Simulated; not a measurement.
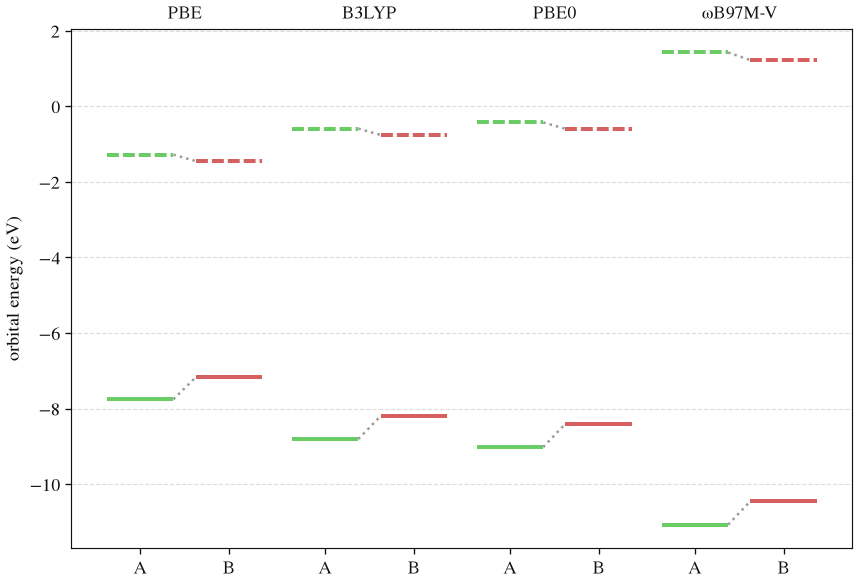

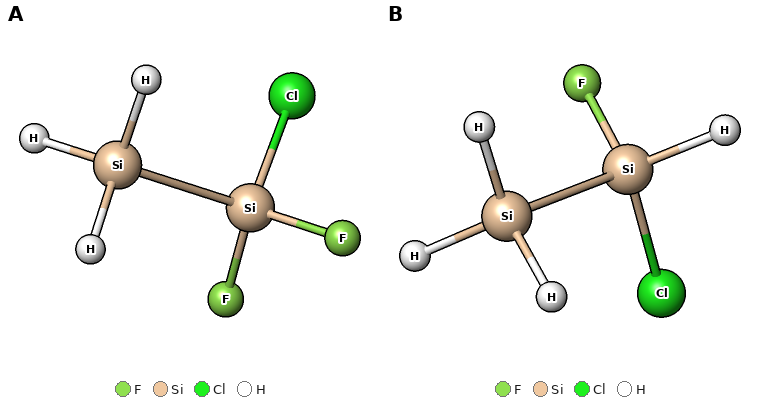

One change: A, Si₂H₃ClF₂ (SMILES F[Si](F)([SiH3])Cl), becomes B, Si₂H₄ClF (SMILES F[Si@@H]([SiH3])Cl). F on Si is replaced by H. HOMO (solid) and LUMO (dashed) computed in def2-TZVPP at PBE0-D4/def2-TZVP geometries, both minima by their frequencies, gas phase. Empty levels above zero depend strongly on the basis.

> What does the change do to HOMO and LUMO?

PBE: the HOMO rises by 0.58 eV, the LUMO falls by 0.17 eV, and the separation goes from 6.47 to 5.72 eV. B3LYP: the HOMO rises by 0.61 eV, the LUMO falls by 0.17 eV, and the separation goes from 8.22 to 7.44 eV. PBE0: the HOMO rises by 0.62 eV, the LUMO falls by 0.17 eV, and the separation goes from 8.59 to 7.81 eV. ωB97M-V: the HOMO rises by 0.62 eV, the LUMO falls by 0.20 eV, and the separation goes from 12.50 to 11.68 eV.

> Do the functionals agree on the effect?

They agree on the direction for both levels; the HOMO shift lies between 0.58 and 0.62 eV and the LUMO shift between −0.20 and −0.17 eV, while the separations themselves differ by up to 6.0 eV between functionals.
